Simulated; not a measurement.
# Run report: WH4Cl2O, geometry relaxation

- system: WH4Cl2O
- method: RKS B3LYP-D4/def2-SVP

It belongs to a series of runs on one base structure; here: end point A relaxed. Figures and captions count atoms from 1; the log counts them from 0 in places.

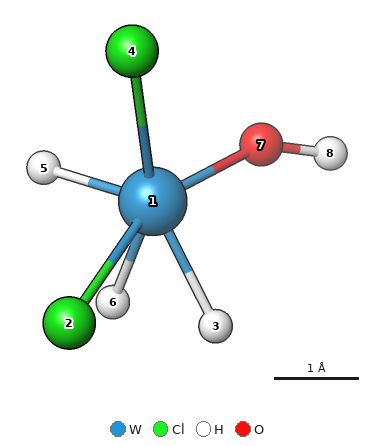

**Figure 1.** The structure as given in the input (ball-and-stick view, seen at a tilt; atoms are numbered from 1 in the order of the input). Sticks mark near contacts.

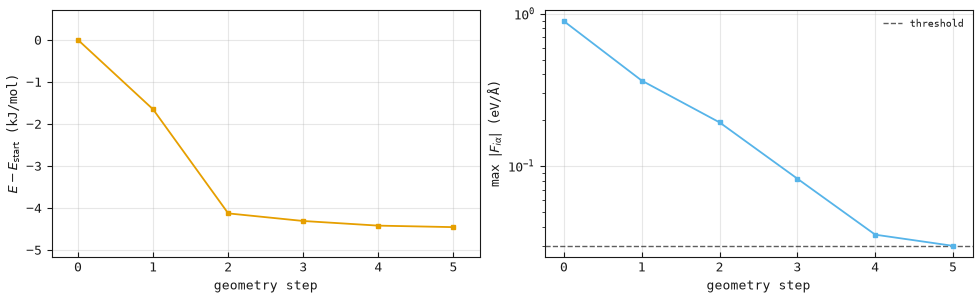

**Figure 2.** Progress of the relaxation, step by step (the first geometry is step 0 here and step 1 in the log).

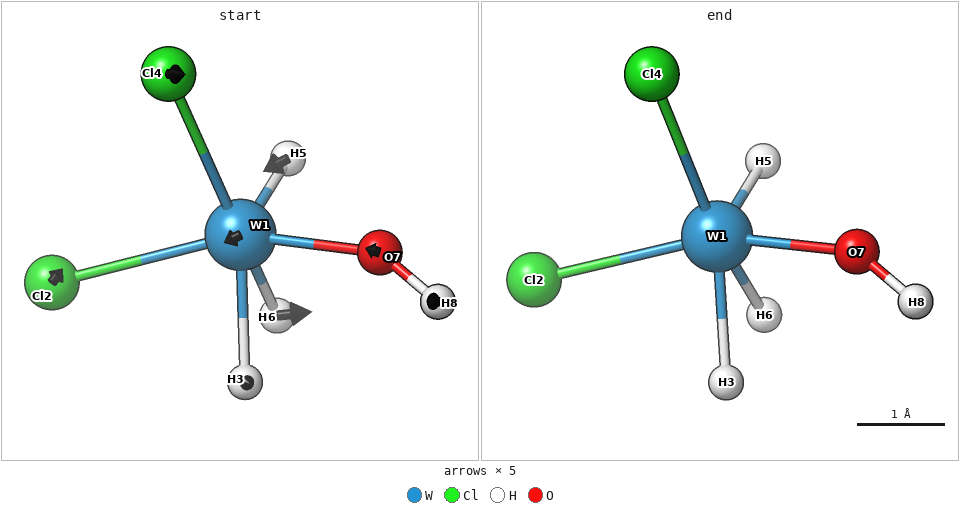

**Figure 3.** Before (left) and after (right) the relaxation, at one scale (ball-and-stick view, seen at a tilt). The black arrows give the displacements, magnified 5 times. The energy falls by 4.46 kJ/mol in 5 geometry steps. The largest force component goes from 0.89 to 0.03 eV/Å. The largest move after the best rigid fit is that of H6, 0.083 Å. By element the largest moves are H 0.083 Å, Cl 0.052 Å, W 0.045 Å, O 0.036 Å. Among the contacts that change: W1–Cl2 2.358 → 2.287 Å, W1–H3 1.711 → 1.696 Å, W1–Cl4 2.366 → 2.376 Å, W1–O7 1.829 → 1.836 Å. Among the angles that change: Cl2–W1–H6 82.2° → 86.4°, Cl4–W1–O7 99.6° → 96.5°, H6–W1–O7 94.9° → 91.8°. (Atoms are counted from 1 in the order of the input.)

These pictures come from the run below.

Input file:
```yaml
crystal:
  periodic: [false, false, false]
  atoms:
    - { symbol: W, position_ang: [0.16026, 0.378632, 0.058939] }
    - { symbol: Cl, position_ang: [0.894445, 0.15598, 2.288262] }
    - { symbol: H, position_ang: [1.451214, -0.738211, -0.061331] }
    - { symbol: Cl, position_ang: [-0.494023, 2.61364, 0.474941] }
    - { symbol: H, position_ang: [-1.384843, -0.265873, 0.159712] }
    - { symbol: H, position_ang: [0.102269, -1.32218, 0.154236] }
    - { symbol: O, position_ang: [0.275641, 0.428806, -1.765287] }
    - { symbol: H, position_ang: [0.744136, 0.211605, -2.585272] }
basis:
  gaussian: { orbitals: def2-SVP }
hamiltonian:
  xc: b3lyp
  dispersion: d4
relax:
  f_tol: 0.03
  max_steps: 50
```

Launched with:
```bash
dft run input.yaml --threads 2 --pin off --max-ram 3072MiB --backend cpu --events-out ev --progress --plain --runs-dir out
```

What the program printed:
```
The last accepted step is kept in [file] (removed where the run ends without a failure and the disk answers)
Engine: dft, x86_64-unknown-linux-gnu
Functional definition: B3LYP
  parameter a0 = 0.2
  parameter ax = 0.72
  parameter ac = 0.81
  exchange = (1 - a0 - ax)*slater_x + ax*b88_x + a0*exact_x
  correlation = (1 - ac)*vwn_rpa_c + ac*lyp_c
1056 factors; integrals over basis functions are off by at most 3.7e-4 eV
mean field evaluation 1: about -28972.2446 eV, gradient 5.2e1 eV
mean field evaluation 2: about -28911.0135 eV, gradient 1.8e2 eV
mean field evaluation 4: about -28977.2764 eV, gradient 5.6e0 eV
mean field evaluation 8: about -28977.3885 eV, gradient 2.6e-1 eV
mean field evaluation 16: about -28977.3887 eV, gradient 9.8e-5 eV
mean field -28977.38868407 eV, -1064.8993925600 hartree, gradient 2.8e-5 eV, S^2 0.000000; 0 other end points of the search recorded, 0 dependent functions left out
the calculation of the forces begins
reference -28977.38898794 eV, -1064.8994037271 hartree; 30, 30 occupied and 72, 72 virtual orbitals, 1056 factors
relax step   1: F+E_penalty+E_count = -28977.75984534 eV  Δ(F+E_penalty+E_count) = +0.000e0 eV  max|allowed force component| = 8.927e-1 eV/Å  Δτ_max = 0.0000 Å  (31 SCF iters, accepted)
these checks for a lower state are left out or cut short: starts, cluster_reference, orbital_swaps, neighbouring_geometries, increment
1056 factors; integrals over basis functions are off by at most 8.2e-4 eV
mean field -28977.40140626 eV, -1064.8998600920 hartree, gradient 3.4e-5 eV, S^2 0.000000; 0 other end points of the search recorded, 0 dependent functions left out
the calculation of the forces begins
reference -28977.40171037 eV, -1064.8998712677 hartree; 30, 30 occupied and 72, 72 virtual orbitals, 1056 factors
relax step   2: F+E_penalty+E_count = -28977.77697507 eV  Δ(F+E_penalty+E_count) = -1.713e-2 eV  max|allowed force component| = 3.635e-1 eV/Å  Δτ_max = 0.1075 Å  (36 SCF iters, accepted)
these checks for a lower state are left out or cut short: starts, cluster_reference, orbital_swaps, neighbouring_geometries, increment
1056 factors; integrals over basis functions are off by at most 5.2e-4 eV
mean field evaluation 32: about -28977.4285 eV, gradient 2.3e-5 eV
mean field -28977.42845486 eV, -1064.9008541095 hartree, gradient 2.3e-5 eV, S^2 0.000000; 0 other end points of the search recorded, 0 dependent functions left out
the calculation of the forces begins
reference -28977.42875932 eV, -1064.9008652984 hartree; 30, 30 occupied and 72, 72 virtual orbitals, 1056 factors
relax step   3: F+E_penalty+E_count = -28977.80262793 eV  Δ(F+E_penalty+E_count) = -2.565e-2 eV  max|allowed force component| = 1.933e-1 eV/Å  Δτ_max = 0.0554 Å  (34 SCF iters, accepted)
these checks for a lower state are left out or cut short: starts, cluster_reference, orbital_swaps, neighbouring_geometries, increment
1056 factors; integrals over basis functions are off by at most 5.0e-4 eV
mean field -28977.43079756 eV, -1064.9009402023 hartree, gradient 1.6e-5 eV, S^2 0.000000; 0 other end points of the search recorded, 0 dependent functions left out
the calculation of the forces begins
reference -28977.43110206 eV, -1064.9009513925 hartree; 30, 30 occupied and 72, 72 virtual orbitals, 1056 factors
relax step   4: F+E_penalty+E_count = -28977.80450509 eV  Δ(F+E_penalty+E_count) = -1.877e-3 eV  max|allowed force component| = 8.250e-2 eV/Å  Δτ_max = 0.0115 Å  (34 SCF iters, accepted)
these checks for a lower state are left out or cut short: starts, cluster_reference, orbital_swaps, neighbouring_geometries, increment
1056 factors; integrals over basis functions are off by at most 4.9e-4 eV
mean field -28977.43216475 eV, -1064.9009904458 hartree, gradient 2.1e-5 eV, S^2 0.000000; 0 other end points of the search recorded, 0 dependent functions left out
the calculation of the forces begins
reference -28977.43246938 eV, -1064.9010016405 hartree; 30, 30 occupied and 72, 72 virtual orbitals, 1056 factors
relax step   5: F+E_penalty+E_count = -28977.80564935 eV  Δ(F+E_penalty+E_count) = -1.144e-3 eV  max|allowed force component| = 3.539e-2 eV/Å  Δτ_max = 0.0181 Å  (35 SCF iters, accepted)
these checks for a lower state are left out or cut short: starts, cluster_reference, orbital_swaps, neighbouring_geometries, increment
1056 factors; integrals over basis functions are off by at most 4.9e-4 eV
mean field -28977.43260798 eV, -1064.9010067341 hartree, gradient 1.4e-5 eV, S^2 0.000000; 0 other end points of the search recorded, 0 dependent functions left out
the calculation of the forces begins
reference -28977.43291259 eV, -1064.9010179281 hartree; 30, 30 occupied and 72, 72 virtual orbitals, 1056 factors
relax step   6: F+E_penalty+E_count = -28977.80602016 eV  Δ(F+E_penalty+E_count) = -3.708e-4 eV  max|allowed force component| = 2.988e-2 eV/Å  Δτ_max = 0.0111 Å  (36 SCF iters, accepted)
1056 factors; integrals over basis functions are off by at most 4.9e-4 eV
mean field evaluation 64: about -28977.4322 eV, gradient 3.8e-1 eV
mean field -28977.43260798 eV, -1064.9010067341 hartree, gradient 1.4e-5 eV, S^2 0.000000; 1 other end points of the search recorded, 0 dependent functions left out
the calculation of the forces begins
reference -28977.43291259 eV, -1064.9010179281 hartree; 30, 30 occupied and 72, 72 virtual orbitals, 1056 factors
Total energy: -28977.80632476 eV, -1064.9147405724 hartree
Atom 0 at     0.181466     0.370442     0.097874 Å, force     0.010192     0.016331    -0.014592 eV/Å
Atom 1 at     0.854163     0.157531     2.273165 Å, force    -0.000768    -0.002406     0.001478 eV/Å
Atom 2 at     1.465179    -0.722432    -0.084841 Å, force    -0.004939     0.002936     0.004190 eV/Å
Atom 3 at    -0.486424     2.627136     0.424996 Å, force     0.003957    -0.010718     0.002780 eV/Å
Atom 4 at    -1.353462    -0.282770     0.219850 Å, force     0.003888    -0.004624    -0.002148 eV/Å
Atom 5 at     0.075635    -1.332622     0.075785 Å, force    -0.000174    -0.007955     0.002703 eV/Å
Atom 6 at     0.278515     0.447391    -1.734088 Å, force    -0.028651     0.029885     0.001709 eV/Å
Atom 7 at     0.734027     0.197723    -2.548540 Å, force     0.016496    -0.023448     0.003881 eV/Å
Dipole moment:     0.290657    -0.313034    -0.670043 e Å
```

Trajectory as extended XYZ (Å, eV, eV/Å), 6 frames, from step=1 to step=6:
```
8
Properties=species:S:1:pos:R:3:forces:R:3 step=1 energy=-28977.75985
W     0.1603    0.3786    0.0589    0.5143  -0.2636   0.8927
Cl    0.8944    0.1560    2.2883   -0.2928   0.1630  -0.7371
H     1.4512   -0.7382   -0.0613   -0.1947   0.1849  -0.0459
Cl   -0.4940    2.6136    0.4749    0.0048  -0.0270  -0.0127
H    -1.3848   -0.2659    0.1597    0.0950  -0.0416   0.0176
H     0.1023   -1.3222    0.1542   -0.1154  -0.0320  -0.0888
O     0.2756    0.4288   -1.7653    0.0487   0.0232  -0.1499
H     0.7441    0.2116   -2.5853   -0.0599  -0.0069   0.1240
8
Properties=species:S:1:pos:R:3:forces:R:3 step=2 energy=-28977.77698
W     0.1872    0.3708    0.0838   -0.3635  -0.2394   0.0861
Cl    0.8581    0.2274    2.2632    0.1019  -0.2186   0.1220
H     1.4524   -0.7235   -0.0918    0.2231  -0.1158   0.0572
Cl   -0.4728    2.6038    0.4878   -0.0615   0.2416  -0.1261
H    -1.3288   -0.3248    0.1964   -0.0871   0.1724   0.0139
H     0.0169   -1.3340    0.0899    0.2226   0.0994   0.0372
O     0.2940    0.4425   -1.7412   -0.0249   0.0392  -0.2647
H     0.7422    0.2002   -2.5639   -0.0106   0.0213   0.0744
8
Properties=species:S:1:pos:R:3:forces:R:3 step=3 energy=-28977.80263
W     0.1776    0.3665    0.0831   -0.0260  -0.0129   0.1933
Cl    0.8640    0.1782    2.2630   -0.0068  -0.0275  -0.0039
H     1.4594   -0.7270   -0.0719    0.0380  -0.0218  -0.0374
Cl   -0.4808    2.6149    0.4539   -0.0166   0.0417  -0.0375
H    -1.3576   -0.2883    0.1956   -0.0026   0.0099   0.0119
H     0.0683   -1.3382    0.1102    0.0112   0.0294  -0.0363
O     0.2827    0.4450   -1.7439    0.0075  -0.0209  -0.1381
H     0.7354    0.2112   -2.5659   -0.0047   0.0022   0.0480
8
Properties=species:S:1:pos:R:3:forces:R:3 step=4 energy=-28977.80451
W     0.1775    0.3671    0.0882    0.0203   0.0097   0.0825
Cl    0.8618    0.1694    2.2657   -0.0088  -0.0087  -0.0050
H     1.4623   -0.7247   -0.0779    0.0026  -0.0067  -0.0129
Cl   -0.4836    2.6206    0.4443   -0.0037  -0.0027  -0.0276
H    -1.3586   -0.2845    0.2046    0.0024  -0.0051   0.0087
H     0.0712   -1.3363    0.1015   -0.0005   0.0067  -0.0248
O     0.2807    0.4408   -1.7413   -0.0176   0.0230  -0.0481
H     0.7379    0.2100   -2.5610    0.0052  -0.0162   0.0271
8
Properties=species:S:1:pos:R:3:forces:R:3 step=5 energy=-28977.80565
W     0.1800    0.3678    0.0955    0.0207   0.0354  -0.0099
Cl    0.8573    0.1602    2.2701   -0.0027   0.0019   0.0105
H     1.4649   -0.7239   -0.0823   -0.0082  -0.0007  -0.0016
Cl   -0.4856    2.6254    0.4270    0.0043  -0.0192  -0.0008
H    -1.3555   -0.2841    0.2169    0.0017  -0.0057  -0.0006
H     0.0726   -1.3348    0.0863    0.0004  -0.0113  -0.0118
O     0.2797    0.4454   -1.7360   -0.0352   0.0246   0.0098
H     0.7358    0.2063   -2.5532    0.0191  -0.0250   0.0044
8
Properties=species:S:1:pos:R:3:forces:R:3 step=6 energy=-28977.80602
W     0.1815    0.3704    0.0979    0.0102   0.0163  -0.0146
Cl    0.8542    0.1575    2.2732   -0.0008  -0.0024   0.0015
H     1.4652   -0.7224   -0.0848   -0.0049   0.0029   0.0042
Cl   -0.4864    2.6271    0.4250    0.0040  -0.0107   0.0028
H    -1.3535   -0.2828    0.2198    0.0039  -0.0046  -0.0021
H     0.0756   -1.3326    0.0758   -0.0002  -0.0080   0.0027
O     0.2785    0.4474   -1.7341   -0.0287   0.0299   0.0017
H     0.7340    0.1977   -2.5485    0.0165  -0.0234   0.0039
```

Key numbers:

| quantity | value |
| --- | --- |
| outcome | converged |
| total energy | −28977.8063 eV |
| mean-field energy | −28977.4329 eV |
| largest force (length of the vector) at the end | 0.041 eV/Å |
| hardware | 2 threads of Intel Xeon @ 2.50GHz (Skylake/Cascade Lake), 32 GiB of memory available, shared host |
| wall time | 44 s (CPU time 84 s) |
| peak memory | 0.25 GiB |
